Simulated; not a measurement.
RaSi (slab, 8 atoms in the cell), run with an electronic-structure code.

```
crystal:
  lattice:
    - [4.1955360445, 0.0, 0.0]
    - [0.0, 5.1610553966, 0.0]
    - [0.0, 0.0, 26.156306995]
  atoms:
    - { symbol: Si, position: [0.25, 0.0, 0.2947050225] }
    - { symbol: Ra, position: [0.75, 0.5, 0.2752587543] }
    - { symbol: Ra, position: [0.25, 0.0, 0.4237618871] }
    - { symbol: Si, position: [0.75, 0.5, 0.4743218137] }
    - { symbol: Si, position: [0.25, 0.5, 0.5256784684] }
    - { symbol: Ra, position: [0.75, 0.0, 0.5762385496] }
    - { symbol: Ra, position: [0.25, 0.5, 0.7247402704] }
    - { symbol: Si, position: [0.75, 0.0, 0.705295234] }
basis:
  ecutwfc: 600
  ecutrho_ratio: 2
kpoints:
  mp_grid: { grid: [8, 7, 1] }
hamiltonian:
  xc: pbe
scf:
  occupations: { method: gaussian, width: 0.1 }
  max_iter: 100
output:
  forces: true
  eigenvalues: true
efield:
  axis: 3
  dipole_correction: true
  ramp_width: 0.04
```

Command:
```bash
dft run input.yaml --threads 2 --pin off --max-ram 5632MiB --backend cpu --events-out ev --progress --plain --runs-dir out
```

Q: How does the iteration go?

A: It converged, after 10 iterations. The residual falls at every step. The input holds an odd setting (a density cutoff under four times that of the waves). The SCF closed; whether the result suffers isn't judged here.

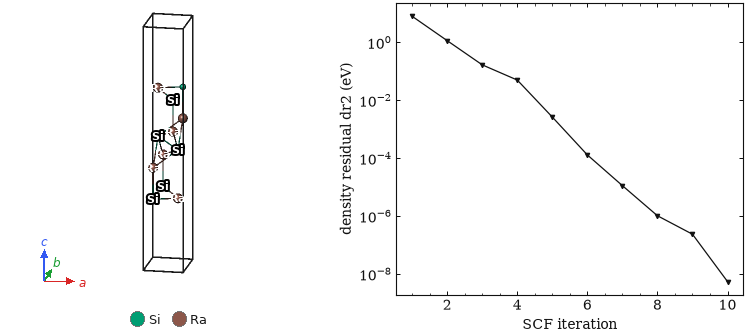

Beside the plot: the structure.

SCF iterations of a calculation: density residual dr2.

The run behind this (8 atoms in its input) needed 70 s of wall time on 2 threads of Arm Neoverse V1, with a peak memory of 1.4 GiB. The host was shared with other jobs. The program was a development build.
